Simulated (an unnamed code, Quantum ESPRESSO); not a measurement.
# puckered SnS, 1 layer: the energy at a withheld member of a series

How the rows were computed: Quantum ESPRESSO 7.5, PBE, GBRV ultrasoft. Cell and atoms are first relaxed; each strained cell is then held, the other axis too, and the atoms relax in it. A periodic run with 15 Å of vacuum in the starting cell gives the vacuum levels, and bands follow along a path. The series steps strain along the first axis. Energies count from the lowest.

| strain along the first axis | energy (eV) |
| --- | --- |
| -4 % | 0.0559 |
| -3 % | 0.0405 |
| -2 % | 0.0276 |
| -1 % | 0.0177 |
| 0 % | 0.0101 |
| 1 % | 0.0045 |
| 2 % | 0.0013 |
| 3 % | 0.0000 |

**Question.** What is the energy at 4 %?

By hand: The rows at 2 % and 3 % give a slope of (0.0000 − (0.0013))/(3 − (2)) = −0.0013, so a straight line gives −0.0013 eV. A parabola through these and the row at 1 % gives 0.0006 eV.

What the calculation gave: 0.0003 eV. The line misses by −0.0016 and the parabola by +0.0003 eV. The parabola does better.

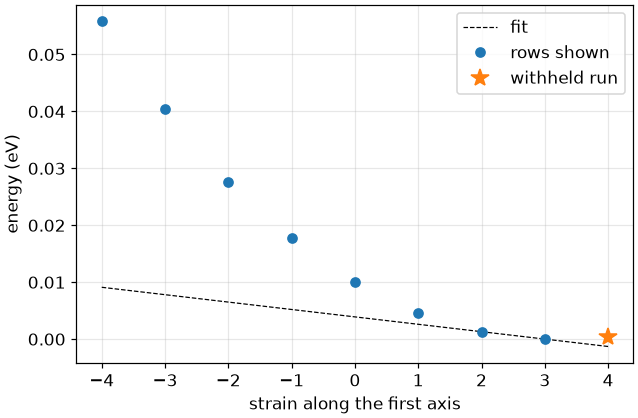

The rows shown, the fit and the withheld run.

Caveats: Semilocal gaps are too small; the 1×1 cell can't ripple over many cells under compression as a free sheet would. No spin-orbit coupling. The relaxed reference cell is not at the least energy of this series, so the strains count from a biased zero.

Wall times in the study that this comes from, which may hold more runs than are used here (PBE, SnS, 4 atoms), all on 4 MPI ranks of Arm Neoverse V1, shared host:

| program | run | k-mesh | cutoff | runs | wall time |
| --- | --- | --- | --- | --- | --- |
| Quantum ESPRESSO's pw.x | relaxation of atoms | 8×8×1 | 50 Ry | 9 | 66 s to 11 min each |
| Quantum ESPRESSO's pw.x | SCF | 8×8×1 | 40 Ry | 9 | 39 to 46 s each |
| Quantum ESPRESSO's pp.x | post-processing | – | – | 9 | 1.1 s each |
| Quantum ESPRESSO's pw.x | bands at fixed density | – | 40 Ry | 9 | 52 to 62 s each |

Each time is that of one step. Some steps read the files of earlier runs, which need not all be listed here.
